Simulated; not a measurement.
Run report: Ga₂AsN, geometry relaxation (part 1 of 2)

- system: Ga₂AsN (4 atoms in the cell)
- method: DFT PBEsol, scalar-relativistic, plane waves, PAW, no spin polarisation

Figures and captions count atoms from 1; the log counts them from 0 in places.

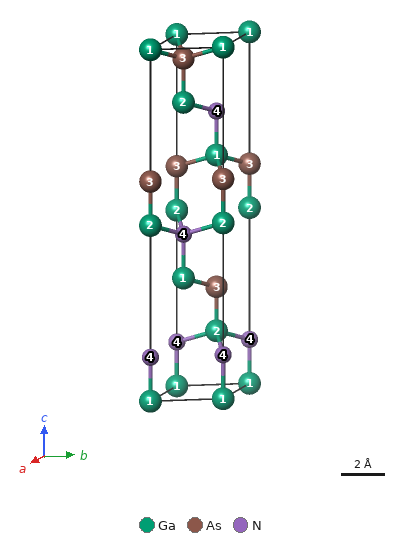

**Figure 1.** The starting structure (ball-and-stick view of the cell 3 times as large as that of the calculation, set on its symmetry axes, seen slightly off an axis; atoms are numbered from 1 in the order of the input). An atom can appear more than once, as a periodic image.

### Key numbers

```json
{"quantity": "outcome", "value": "converged"}
{"quantity": "space group (tolerance 0.01 Å)", "value": "R3m (160)"}
{"quantity": "electrons treated", "value": "46"}
{"quantity": "free energy", "value": "−12678.2577 eV"}
{"quantity": "Fermi energy", "value": "9.786 eV"}
{"quantity": "gap on the k-point mesh", "value": "none (metallic)"}
{"quantity": "pressure", "value": "0.26 GPa"}
{"quantity": "final volume", "value": "66.42 Å³"}
{"quantity": "largest force (length of the vector) at the end", "value": "0.009 eV/Å"}
{"quantity": "final cell", "value": "a = 6.356 Å, b = 6.356 Å, c = 6.356 Å, α = 32.64°, β = 32.64°, γ = 32.64°"}
{"quantity": "hardware", "value": "4 threads of Arm Neoverse V1, 24 GiB of memory available, shared host"}
{"quantity": "wall time", "value": "13 s (CPU time 47 s)"}
{"quantity": "peak memory", "value": "0.4 GiB"}
```

### Input file
```yaml
crystal:
  lattice:
    - [1.7344542189, 1.0013876102, 5.664703758]
    - [-1.7344542189, 1.0013876102, 5.664703758]
    - [0.0, -2.0027752204, 5.664703758]
  atoms:
    - { symbol: Ga, position: [0.0, 0.0, 0.0] }
    - { symbol: Ga, position: [0.5, 0.5, 0.5] }
    - { symbol: As, position: [0.375, 0.375, 0.375] }
    - { symbol: "N", position: [0.875, 0.875, 0.875] }
basis:
  ecutwfc: 420
kpoints:
  mp_grid: { grid: [6, 6, 6] }
hamiltonian:
  xc: pbesol
scf:
  occupations: { method: gaussian, width: 0.1 }
output:
  forces: true
  stress: true
  eigenvalues: true
relax:
  adjacent_minimum: "off"
  f_tol: 0.05
  max_steps: 80
  cell: { stress_tol: 0.5 }
```

Launch command:
```bash
dft run input.yaml --threads 4 --pin off --max-ram 12288MiB --backend cpu --events-out ev --progress --plain --runs-dir out
```

### What the program printed
```
basis.fft_grid_basis auto: the FFT boxes are laid along the combinations [[1, 0, -1], [0, 1, -1], [0, 0, 1]] of the cell's own vectors, 3.469, 3.469 and 6.008 Å long. The dense box has 24×24×45 points. Along the cell's own vectors, as sized, it would have 45×45×45, 3.52 times as many. Of the 6 symmetry operations that the crystal satisfies within crystal.symmetry.tolerance (time reversal apart; of a slab, those that keep its plane) the dense box along the cell's own vectors carries 6, and the one as laid loses 4 of those. basis.fft_grid_basis: typed keeps the cell's own vectors: state it where this run's energies or levels are differenced outside the engine with another run's, or held beside a run that keeps those vectors.
Engine: dft, aarch64-unknown-linux-gnu
Pseudopotentials: kind: paw
Pseudopotential: Ga, paw, valence charge 13, recommended cutoff 420 eV (normal), Ga.paw
Pseudopotential: As, paw, valence charge 15, recommended cutoff 420 eV (normal), As.paw
Pseudopotential: N, paw, valence charge 5, recommended cutoff 420 eV (normal), N.paw
Functional definition: PBEsol
  exchange = pbesol_x
  correlation = pbesol_c
Crystal: 4 atoms, lattice volume = 59.033 Å³
Basis set: ecut = 420 eV, 1141 PW (Γ), FFT grids on a1−a3, a2−a3, a3, exchange–correlation on 48×48×90 points (8 copies of the dense FFT grid, shifted against one another)
Bands: 28, of which v1, the nominal top of the filled ones, is band 23 counted from 1 (22 counted from 0)
Symmetry: 6 space group operations
Space group: R3m (ITA 160), of the structure as read, at distance tolerance 3.9e-5 Å
k-points: 32 of 216 (time reversal used)
Non-local potential: Ga, projectors of the file, l = 0: 2, l = 1: 2, l = 2: 3, l = 3: 1
Non-local potential: As, projectors of the file, l = 0: 2, l = 1: 2, l = 2: 3, l = 3: 1
Non-local potential: N, projectors of the file, l = 0: 2, l = 1: 2, l = 2: 1
PAW form: soft (Blöchl's): semilocal exchange-correlation on the pseudo side does not see the compensation charge
PAW frozen core: Ga, regenerated for the run's functional, and the local potential with it (the file was generated under x = pbe(κ = 0.804, μ = 0.2195149727645171), c = pbe(β = 0.06672455060314922))
PAW frozen core: As, regenerated for the run's functional, and the local potential with it (the file was generated under x = pbe(κ = 0.804, μ = 0.2195149727645171), c = pbe(β = 0.06672455060314922))
PAW frozen core: N, regenerated for the run's functional, and the local potential with it (the file was generated under x = pbe(κ = 0.804, μ = 0.2195149727645171), c = pbe(β = 0.06672455060314922))
PAW one-centre angular grid: Ga, 590 points (default); XC on 64 Gauss nodes
PAW one-centre angular grid: As, 590 points (default); XC on 64 Gauss nodes
PAW one-centre angular grid: N, 110 points (default); XC on 64 Gauss nodes
Initial density: superposition of atomic densities (neutral atoms: chi_scale 0, normalization atom), corrected by the library's trained network
Initial wavefunctions: pseudopotential atomic-orbital guess
Functional: x = pbesol(κ = 0.804, μ = 0.12345679012345678), c = pbesol(β = 0.046)
SCF iter   1: F=—  HF=-12676.459880 eV  |F-HF|=—  |Δ(HF+E_count)|=         —  Δρ=1.08e-2  dr2=7.88e-2  ethr=1.77e-3  ⟨swp⟩=5.4  Hψ=3591  notcnv=0
preconditioner: auto → Resta (q_TF=auto, 2.617 Å⁻¹)  ε∞=4.4  [insulator: Δε(μ)=0.181 eV  Ē_g=15.793 eV  σ=0.100 eV  W_gap=0.79  n_scr=22 (ndim 8)  ℏωp=29.0 eV  f_vac=0.014  D(μ)=0.07/eV (n_scr^D=0)  ε∞_Penn≈4.4]
SCF iter   2: F=—  HF=-12676.442820 eV  |F-HF|=—  |Δ(HF+E_count)|=   1.71e-2  Δρ=2.67e-3  dr2=3.45e-3  ethr=1.71e-4  ⟨swp⟩=2.0  Hψ=1404  notcnv=0  defer=24
SCF iter   3: F=—  HF=-12676.442163 eV  |F-HF|=—  |Δ(HF+E_count)|=   6.57e-4  Δρ=1.11e-3  dr2=8.47e-4  ethr=7.51e-6  ⟨swp⟩=2.0  Hψ=1068  notcnv=0  defer=24
SCF iter   4: F=—  HF=-12676.441991 eV  |F-HF|=—  |Δ(HF+E_count)|=   1.72e-4  Δρ=4.40e-4  dr2=1.22e-4  ethr=1.84e-6  ⟨swp⟩=2.2  Hψ=1270  notcnv=0  defer=24
SCF iter   5: F=—  HF=-12676.441931 eV  |F-HF|=—  |Δ(HF+E_count)|=   5.94e-5  Δρ=1.35e-4  dr2=1.16e-5  ethr=2.65e-7  ⟨swp⟩=2.0  Hψ=1573  notcnv=0  defer=24
SCF iter   6: F=—  HF=-12676.441933 eV  |F-HF|=—  |Δ(HF+E_count)|=   1.85e-6  Δρ=3.27e-5  dr2=8.28e-7  ethr=2.51e-8  ⟨swp⟩=2.4  Hψ=1498  notcnv=0  defer=24
SCF iter   7: F=-12676.441933 eV  HF=-12676.441933 eV  |F-HF|=7.96e-9  |Δ(HF+E_count)|=   3.06e-7  Δρ=1.31e-5  dr2=6.96e-8  ethr=2.17e-10  ⟨swp⟩=9.3  Hψ=4933  notcnv=0
SCF 1 converged in 7 iterations: F = -12676.441933 eV  dr2 = 6.96e-8
  greatest PAW one-centre occupation: 0.999 electrons in one spin orbital (limit 2), on the As atom at site 2 (counted from 0), in its partial waves of l = 2
relax step   1: F+E_penalty+E_count = -12676.44193295 eV  Δ(F+E_penalty+E_count) = +0.000e0 eV  max|allowed force component| = 5.633e0 eV/Å  Δτ_max = 0.0000 Å  P = +24.520 GPa  Ω = 59.033 Å³  (7 SCF iters, dr2 threshold 1.00e-7 eV, accepted)
Crystal: 4 atoms, lattice volume = 63.864 Å³
Basis set: ecut = 420 eV, 1225 PW (Γ), FFT grids on a1−a3, a2−a3, a3, exchange–correlation on 48×48×90 points (8 copies of the dense FFT grid, shifted against one another)
Initial density: handed on by an earlier stage of this run
Initial wavefunctions: those handed on with the density
iter 1 solved again at ethr=6.05e-4 eV; its pass at ethr=3.10e-3 eV (dr2=2.78e-1 eV) is discarded
SCF iter   1: F=—  HF=-12678.108401 eV  |F-HF|=—  |Δ(HF+E_count)|=         —  Δρ=2.59e-2  dr2=2.80e-1  ethr=6.05e-4  ⟨swp⟩=1.0  Hψ=5256  notcnv=0
preconditioner: auto → Kerker (q_TF=auto, 2.583 Å⁻¹)  [metal: Δε(μ)=0.060 eV  Ē_g=15.533 eV  σ=0.100 eV  W_gap=0.33  n_scr=22 (ndim 8)  ℏωp=27.9 eV  f_vac=0.034  D(μ)=0.33/eV (n_scr^D=0)]
SCF iter   2: F=—  HF=-12678.057356 eV  |F-HF|=—  |Δ(HF+E_count)|=   5.10e-2  Δρ=1.36e-2  dr2=1.01e-1  ethr=6.05e-4  ⟨swp⟩=2.4  Hψ=1238  notcnv=0
SCF iter   3: F=—  HF=-12678.040910 eV  |F-HF|=—  |Δ(HF+E_count)|=   1.64e-2  Δρ=3.36e-3  dr2=1.24e-2  ethr=2.20e-4  ⟨swp⟩=2.1  Hψ=1633  notcnv=0
SCF iter   4: F=—  HF=-12678.035267 eV  |F-HF|=—  |Δ(HF+E_count)|=   5.64e-3  Δρ=1.91e-3  dr2=4.83e-3  ethr=2.69e-5  ⟨swp⟩=2.0  Hψ=1657  notcnv=0
SCF iter   5: F=—  HF=-12678.034561 eV  |F-HF|=—  |Δ(HF+E_count)|=   7.06e-4  Δρ=7.10e-4  dr2=1.32e-3  ethr=1.05e-5  ⟨swp⟩=2.5  Hψ=1516  notcnv=0
SCF iter   6: F=—  HF=-12678.034249 eV  |F-HF|=—  |Δ(HF+E_count)|=   3.13e-4  Δρ=4.32e-4  dr2=2.93e-4  ethr=2.87e-6  ⟨swp⟩=2.0  Hψ=1632  notcnv=0
SCF iter   7: F=—  HF=-12678.034174 eV  |F-HF|=—  |Δ(HF+E_count)|=   7.49e-5  Δρ=1.92e-4  dr2=6.32e-5  ethr=6.37e-7  ⟨swp⟩=2.0  Hψ=1634  notcnv=0
SCF iter   8: F=—  HF=-12678.034161 eV  |F-HF|=—  |Δ(HF+E_count)|=   1.28e-5  Δρ=8.28e-5  dr2=7.79e-6  ethr=1.37e-7  ⟨swp⟩=2.0  Hψ=1448  notcnv=0
SCF iter   9: F=—  HF=-12678.034160 eV  |F-HF|=—  |Δ(HF+E_count)|=   8.91e-7  Δρ=5.63e-5  dr2=2.40e-6  ethr=1.69e-8  ⟨swp⟩=2.0  Hψ=1470  notcnv=0
SCF iter  10: F=—  HF=-12678.034159 eV  |F-HF|=—  |Δ(HF+E_count)|=   6.35e-7  Δρ=2.19e-5  dr2=5.68e-7  ethr=5.21e-9  ⟨swp⟩=2.2  Hψ=1382  notcnv=0
SCF iter  11: F=-12678.034159 eV  HF=-12678.034159 eV  |F-HF|=3.29e-8  |Δ(HF+E_count)|=   4.45e-8  Δρ=8.24e-6  dr2=6.30e-8  ethr=8.70e-10  ⟨swp⟩=5.3  Hψ=3954  notcnv=0
SCF 2 converged in 11 iterations: F = -12678.034159 eV  dr2 = 6.30e-8
relax step   2: F+E_penalty+E_count = -12678.03415931 eV  Δ(F+E_penalty+E_count) = -1.592e0 eV  max|allowed force component| = 1.743e0 eV/Å  Δτ_max = 0.1949 Å  P = +5.354 GPa  Ω = 63.864 Å³  energy of the carried Pulay correction = -6.204e-3 eV  (11 SCF iters, dr2 threshold 4.00e-7 eV, accepted)
Crystal: 4 atoms, lattice volume = 65.628 Å³
Basis set: ecut = 420 eV, 1251 PW (Γ), FFT grids on a1−a3, a2−a3, a3, exchange–correlation on 48×48×90 points (8 copies of the dense FFT grid, shifted against one another)
iter 1 solved again at ethr=2.19e-4 eV; its pass at ethr=3.10e-3 eV (dr2=1.01e-1 eV) is discarded
SCF iter   1: F=—  HF=-12678.249678 eV  |F-HF|=—  |Δ(HF+E_count)|=         —  Δρ=1.26e-2  dr2=1.01e-1  ethr=2.19e-4  ⟨swp⟩=1.8  Hψ=5215  notcnv=0
preconditioner: auto → LDOS  [metal: Δε(μ)=0.088 eV  Ē_g=15.194 eV  σ=0.100 eV  W_gap=0.42  n_scr=22 (ndim 8)  ℏωp=27.5 eV  f_vac=0.026  D(μ)=1.02/eV (n_scr^D=2)  β→1.0]
SCF iter   2: F=—  HF=-12678.243900 eV  |F-HF|=—  |Δ(HF+E_count)|=   5.78e-3  Δρ=6.68e-3  dr2=5.89e-2  ethr=2.19e-4  ⟨swp⟩=3.0  Hψ=1755  notcnv=0
SCF iter   3: F=—  HF=-12678.231061 eV  |F-HF|=—  |Δ(HF+E_count)|=   1.28e-2  Δρ=1.21e-3  dr2=2.85e-3  ethr=1.28e-4  ⟨swp⟩=2.8  Hψ=1764  notcnv=0  defer=23
SCF iter   4: F=—  HF=-12678.230437 eV  |F-HF|=—  |Δ(HF+E_count)|=   6.24e-4  Δρ=2.91e-4  dr2=6.99e-5  ethr=6.19e-6  ⟨swp⟩=2.8  Hψ=1535  notcnv=0  defer=23
SCF iter   5: F=—  HF=-12678.230430 eV  |F-HF|=—  |Δ(HF+E_count)|=   7.14e-6  Δρ=6.71e-5  dr2=1.74e-6  ethr=1.52e-7  ⟨swp⟩=2.8  Hψ=1581  notcnv=0  defer=23
SCF iter   6: F=-12678.230430 eV  HF=-12678.230430 eV  |F-HF|=5.13e-7  |Δ(HF+E_count)|=   7.13e-7  Δρ=2.35e-5  dr2=2.99e-7  ethr=8.70e-10  ⟨swp⟩=9.1  Hψ=4921  notcnv=0
SCF 3 converged in 6 iterations: F = -12678.230430 eV  dr2 = 2.99e-7
relax step   3: F+E_penalty+E_count = -12678.23042987 eV  Δ(F+E_penalty+E_count) = -1.963e-1 eV  max|allowed force component| = 4.650e-1 eV/Å  Δτ_max = 0.1140 Å  P = +0.774 GPa  Ω = 65.628 Å³  energy of the carried Pulay correction = -8.349e-3 eV  (6 SCF iters, dr2 threshold 4.00e-7 eV, accepted)
Crystal: 4 atoms, lattice volume = 66.390 Å³
Basis set: ecut = 420 eV, 1275 PW (Γ), FFT grids on a1−a3, a2−a3, a3, exchange–correlation on 48×48×90 points (8 copies of the dense FFT grid, shifted against one another)
iter 1 solved again at ethr=3.01e-6 eV; its pass at ethr=3.10e-3 eV (dr2=1.39e-3 eV) is discarded
SCF iter   1: F=—  HF=-12678.240875 eV  |F-HF|=—  |Δ(HF+E_count)|=         —  Δρ=1.71e-3  dr2=1.43e-3  ethr=3.01e-6  ⟨swp⟩=2.2  Hψ=5321  notcnv=0
preconditioner: auto → LDOS  [metal: Δε(μ)=0.094 eV  Ē_g=15.121 eV  σ=0.100 eV  W_gap=0.43  n_scr=22 (ndim 8)  ℏωp=27.3 eV  f_vac=0.026  D(μ)=0.77/eV (n_scr^D=2)  β→1.0]
SCF iter   2: F=—  HF=-12678.240696 eV  |F-HF|=—  |Δ(HF+E_count)|=   1.78e-4  Δρ=5.52e-4  dr2=3.97e-4  ethr=3.01e-6  ⟨swp⟩=2.0  Hψ=1470  notcnv=0
SCF iter   3: F=—  HF=-12678.240602 eV  |F-HF|=—  |Δ(HF+E_count)|=   9.48e-5  Δρ=1.93e-4  dr2=9.16e-5  ethr=8.63e-7  ⟨swp⟩=2.1  Hψ=1540  notcnv=0
SCF iter   4: F=—  HF=-12678.240578 eV  |F-HF|=—  |Δ(HF+E_count)|=   2.39e-5  Δρ=3.90e-5  dr2=1.08e-6  ethr=1.99e-7  ⟨swp⟩=2.0  Hψ=1394  notcnv=0
SCF iter   5: F=-12678.240578 eV  HF=-12678.240578 eV  |F-HF|=4.97e-8  |Δ(HF+E_count)|=   1.05e-7  Δρ=1.06e-5  dr2=6.35e-8  ethr=8.70e-10  ⟨swp⟩=7.0  Hψ=4681  notcnv=0
SCF 4 converged in 5 iterations: F = -12678.240578 eV  dr2 = 6.35e-8
relax step   4: F+E_penalty+E_count = -12678.24057767 eV  Δ(F+E_penalty+E_count) = -1.015e-2 eV  max|allowed force component| = 1.332e-1 eV/Å  Δτ_max = 0.0273 Å  P = +0.084 GPa  Ω = 66.390 Å³  energy of the carried Pulay correction = -9.259e-3 eV  (5 SCF iters, dr2 threshold 4.00e-7 eV, accepted)
Crystal: 4 atoms, lattice volume = 66.333 Å³
iter 1 solved again at ethr=5.81e-7 eV; its pass at ethr=3.10e-3 eV (dr2=2.67e-4 eV) is discarded
SCF iter   1: F=—  HF=-12678.241501 eV  |F-HF|=—  |Δ(HF+E_count)|=         —  Δρ=7.38e-4  dr2=2.76e-4  ethr=5.81e-7  ⟨swp⟩=2.0  Hψ=4310  notcnv=0
preconditioner: auto → LDOS  [metal: Δε(μ)=0.078 eV  Ē_g=15.125 eV  σ=0.100 eV  W_gap=0.37  n_scr=22 (ndim 8)  ℏωp=27.4 eV  f_vac=0.023  D(μ)=0.82/eV (n_scr^D=2)  β→1.0]
SCF iter   2: F=—  HF=-12678.241507 eV  |F-HF|=—  |Δ(HF+E_count)|=   5.93e-6  Δρ=3.43e-4  dr2=2.88e-4  ethr=5.81e-7  ⟨swp⟩=2.0  Hψ=1471  notcnv=0
SCF iter   3: F=—  HF=-12678.241439 eV  |F-HF|=—  |Δ(HF+E_count)|=   6.78e-5  Δρ=8.42e-5  dr2=2.10e-5  ethr=5.81e-7  ⟨swp⟩=2.7  Hψ=1565  notcnv=0
SCF iter   4: F=-12678.241434 eV  HF=-12678.241434 eV  |F-HF|=2.02e-7  |Δ(HF+E_count)|=   5.27e-6  Δρ=1.26e-5  dr2=2.39e-7  ethr=8.70e-10  ⟨swp⟩=5.1  Hψ=4969  notcnv=0
SCF 5 converged in 4 iterations: F = -12678.241434 eV  dr2 = 2.39e-7
relax step   5: F+E_penalty+E_count = -12678.24143381 eV  Δ(F+E_penalty+E_count) = -8.561e-4 eV  max|allowed force component| = 5.911e-2 eV/Å  Δτ_max = 0.0055 Å  P = +0.133 GPa  Ω = 66.333 Å³  energy of the carried Pulay correction = -9.191e-3 eV  (4 SCF iters, dr2 threshold 4.00e-7 eV, accepted)
Crystal: 4 atoms, lattice volume = 66.420 Å³
iter 1 solved again at ethr=3.29e-7 eV; its pass at ethr=3.10e-3 eV (dr2=1.51e-4 eV) is discarded
SCF iter   1: F=—  HF=-12678.241646 eV  |F-HF|=—  |Δ(HF+E_count)|=         —  Δρ=5.20e-4  dr2=1.53e-4  ethr=3.29e-7  ⟨swp⟩=2.0  Hψ=4374  notcnv=0
preconditioner: auto → LDOS  [metal: Δε(μ)=0.080 eV  Ē_g=15.120 eV  σ=0.100 eV  W_gap=0.39  n_scr=22 (ndim 8)  ℏωp=27.3 eV  f_vac=0.024  D(μ)=0.86/eV (n_scr^D=2)  β→1.0]
SCF iter   2: F=—  HF=-12678.241641 eV  |F-HF|=—  |Δ(HF+E_count)|=   4.76e-6  Δρ=2.49e-4  dr2=1.35e-4  ethr=3.29e-7  ⟨swp⟩=2.0  Hψ=1471  notcnv=0
SCF iter   3: F=—  HF=-12678.241608 eV  |F-HF|=—  |Δ(HF+E_count)|=   3.33e-5  Δρ=5.30e-5  dr2=6.47e-6  ethr=2.93e-7  ⟨swp⟩=2.0  Hψ=1436  notcnv=0
SCF iter   4: F=-12678.241606 eV  HF=-12678.241606 eV  |F-HF|=4.06e-8  |Δ(HF+E_count)|=   1.48e-6  Δρ=8.86e-6  dr2=6.66e-8  ethr=4.75e-10  ⟨swp⟩=4.9  Hψ=5048  notcnv=0
SCF 6 converged in 4 iterations: F = -12678.241606 eV  dr2 = 6.66e-8
```
